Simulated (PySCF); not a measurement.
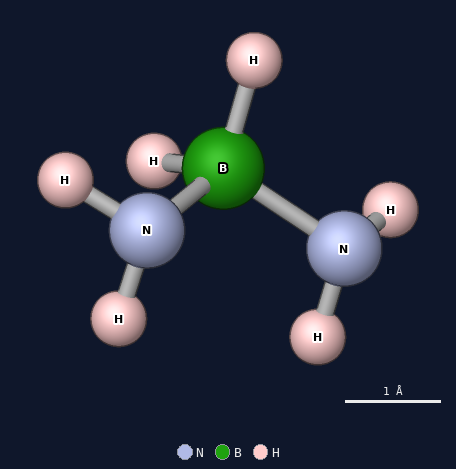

The input geometry (ball-and-stick view, seen at a tilt).

## BN2H6 (charge −1): polarizability calculation

BN2H6, charge −1, SMILES N[BH2-]N, computed with HF/def2-mTZVPP, RHF, dispersion D3(0) (PySCF 2.14.0).

The geometry comes from this level: GFN2-xTB.

Input (run.py)
```python
import numpy
from pyscf import gto, scf
from pyscf.prop.polarizability import rhf

system = gto.M(
    atom='''
N       -0.990090       0.622370      -0.709670
B        0.340220       0.326560       0.035840
N        0.071130      -0.691540       1.177600
H       -1.332370      -0.238940      -1.131860
H       -0.788570       1.243840      -1.489940
H        0.782890       1.364650       0.509650
H        1.216890      -0.143780      -0.784620
H       -0.259060      -1.565690       0.772080
H        0.958970      -0.917460       1.620910
''',
    charge=-1,
    spin=0,
    basis='def2-mtzvpp',
    max_memory=1860,
    verbose=4,
)

calc0 = scf.RHF(system)
calc0.disp = 'd3zero'
calc0.kernel()

etot = calc0.e_tot
print('E(%s) = %.9f' % ('HF', etot))
pol = rhf.Polarizability(calc0)
alpha = pol.polarizability()
print('isotropic polarizability %.4f bohr^3' % (numpy.trace(alpha) / 3))
alpha_w = pol.polarizability_with_freq(freq=0.1)
beta = pol.hyper_polarizability()
```

Hardware: 1 thread of Arm Neoverse V1, 24 GiB of memory available, shared host.

Command:
```bash
OMP_NUM_THREADS=1 python run.py
```

What the program printed
```
PySCF version 2.14.0

[INPUT] num. atoms = 9
[INPUT] num. electrons = 26
[INPUT] charge = -1
[INPUT] spin (= nelec alpha-beta = 2S) = 0
[INPUT] symmetry False subgroup None
[INPUT] Mole.unit = angstrom
[INPUT] Symbol           X                Y                Z      unit          X                Y                Z       unit  Magmom
[INPUT]  1 N     -0.990090000000   0.622370000000  -0.709670000000 AA   -1.870998938671   1.176108848146  -1.341081938820 Bohr   0.0
[INPUT]  2 B      0.340220000000   0.326560000000   0.035840000000 AA    0.642922622100   0.617108963238   0.067727784304 Bohr   0.0
[INPUT]  3 N      0.071130000000  -0.691540000000   1.177600000000 AA    0.134416219240  -1.306821204182   2.225341484288 Bohr   0.0
[INPUT]  4 H     -1.332370000000  -0.238940000000  -1.131860000000 AA   -2.517814396587  -0.451531160204  -2.138905411350 Bohr   0.0
[INPUT]  5 H     -0.788570000000   1.243840000000  -1.489940000000 AA   -1.490181330048   2.350516942779  -2.815578542034 Bohr   0.0
[INPUT]  6 H      0.782890000000   1.364650000000   0.509650000000 AA    1.479447685661   2.578814755888   0.963098919385 Bohr   0.0
[INPUT]  7 H      1.216890000000  -0.143780000000  -0.784620000000 AA    2.299588823722  -0.271704822190  -1.482716911856 Bohr   0.0
[INPUT]  8 H     -0.259060000000  -1.565690000000   0.772080000000 AA   -0.489552449830  -2.958725295970   1.459019746254 Bohr   0.0
[INPUT]  9 H      0.958970000000  -0.917460000000   1.620910000000 AA    1.812190661674  -1.733748130243   3.063075972569 Bohr   0.0

nuclear repulsion = 72.2852883132602
number of shells = 47
number of NR pGTOs = 154
number of NR cGTOs = 97
basis = def2-mtzvpp
ecp = {}

******** <class 'pyscf.scf.hf.RHF'> ********
method = RHF
initial guess = minao
damping factor = 0
level_shift factor = 0
DIIS = <class 'pyscf.scf.diis.CDIIS'>
diis_start_cycle = 1
diis_space = 8
diis_damp = 0
SCF conv_tol = 1e-09
SCF conv_tol_grad = None
SCF max_cycles = 50
direct_scf = True
direct_scf_tol = 1e-13
Set gradient conv threshold to 3.16228e-05
Initial guess from minao.
Calc dispersion correction with DFTD3.
Parameters: xc=hf, version=d3zero, atm=False
init E= -137.105365963751
  HOMO = -0.235147601720778  LUMO = 0.100100826778545  gap/eV = 9.12257
cycle= 1 E= -137.068159887998  delta_E= 0.0372  |g|= 0.472  |ddm|= 2.31
  HOMO = -0.0616212788867596  LUMO = 0.337625100910769  gap/eV = 10.86405
cycle= 2 E= -137.120977963811  delta_E= -0.0528  |g|= 0.249  |ddm|= 0.897
  HOMO = -0.11556501426713  LUMO = 0.329939448382745  gap/eV = 12.12279
cycle= 3 E= -137.134490533704  delta_E= -0.0135  |g|= 0.0449  |ddm|= 0.23
  HOMO = -0.117308719634117  LUMO = 0.331542846761002  gap/eV = 12.21387
cycle= 4 E= -137.13520745549  delta_E= -0.000717  |g|= 0.00985  |ddm|= 0.0899
  HOMO = -0.117241483472135  LUMO = 0.331266672529806  gap/eV = 12.20453
cycle= 5 E= -137.135248605607  delta_E= -4.12e-05  |g|= 0.00239  |ddm|= 0.0204
  HOMO = -0.117475641728948  LUMO = 0.331220628159166  gap/eV = 12.20965
cycle= 6 E= -137.135252864224  delta_E= -4.26e-06  |g|= 0.000758  |ddm|= 0.00922
  HOMO = -0.117437721271957  LUMO = 0.3312741274353  gap/eV = 12.21007
cycle= 7 E= -137.135253371229  delta_E= -5.07e-07  |g|= 0.000231  |ddm|= 0.0036
  HOMO = -0.117486611951005  LUMO = 0.331261368906159  gap/eV = 12.21105
cycle= 8 E= -137.135253434394  delta_E= -6.32e-08  |g|= 6.13e-05  |ddm|= 0.00159
  HOMO = -0.117483991738441  LUMO = 0.331263805702546  gap/eV = 12.21105
cycle= 9 E= -137.135253438663  delta_E= -4.27e-09  |g|= 1.36e-05  |ddm|= 0.000507
  HOMO = -0.117483543713924  LUMO = 0.33126320361169  gap/eV = 12.21102
cycle= 10 E= -137.135253438845  delta_E= -1.82e-10  |g|= 3.18e-06  |ddm|= 0.000101
  HOMO = -0.117483481931499  LUMO = 0.331263410462922  gap/eV = 12.21102
```

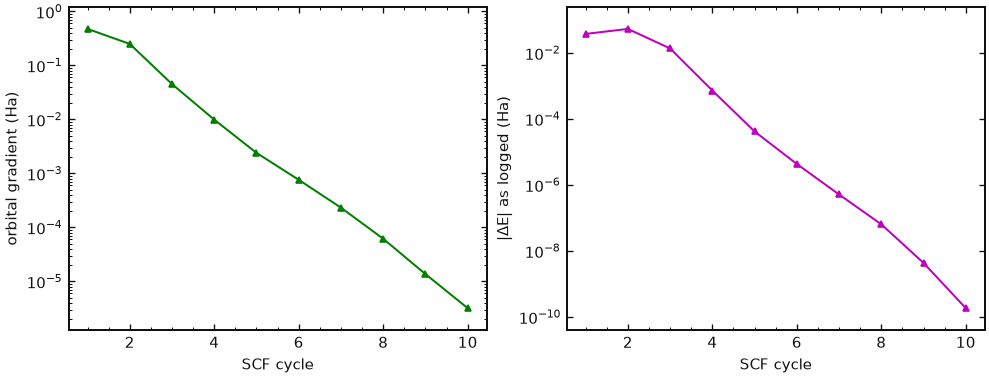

Convergence of the self-consistent field: orbital gradient and size of the energy change against the SCF cycle. The residual falls at every step.

```
Extra cycle  E= -137.135253438849  delta_E= -4.55e-12  |g|= 1.37e-06  |ddm|= 8.36e-06
converged SCF energy = -137.135253438849
E(HF) = -137.135253439
Isotropic polarizability 38.3080963182
Polarizability anisotropy 0.125022118482
isotropic polarizability 38.3081 bohr^3
```

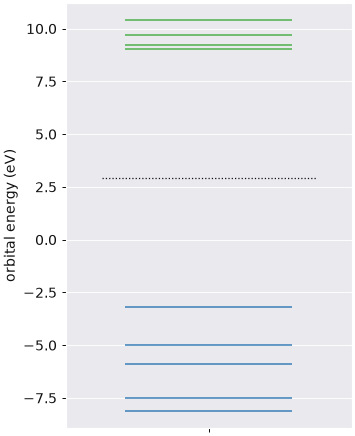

Orbital energies near the frontier; the dotted line parts filled from empty levels, and levels within 0.02 eV of each other stand side by side. Highest filled −3.20 eV, lowest empty 9.01 eV, 12.21 eV apart.

Summary

```json
{"quantity": "outcome", "value": "converged"}
{"quantity": "total energy", "value": "−137.135253 hartree"}
{"quantity": "dispersion energy", "value": "−0.003724 hartree"}
{"quantity": "basis functions", "value": "97"}
{"quantity": "HOMO", "value": "−3.20 eV"}
{"quantity": "LUMO", "value": "9.01 eV"}
{"quantity": "wall time", "value": "51 s"}
{"quantity": "peak memory", "value": "0.21 GiB"}
```
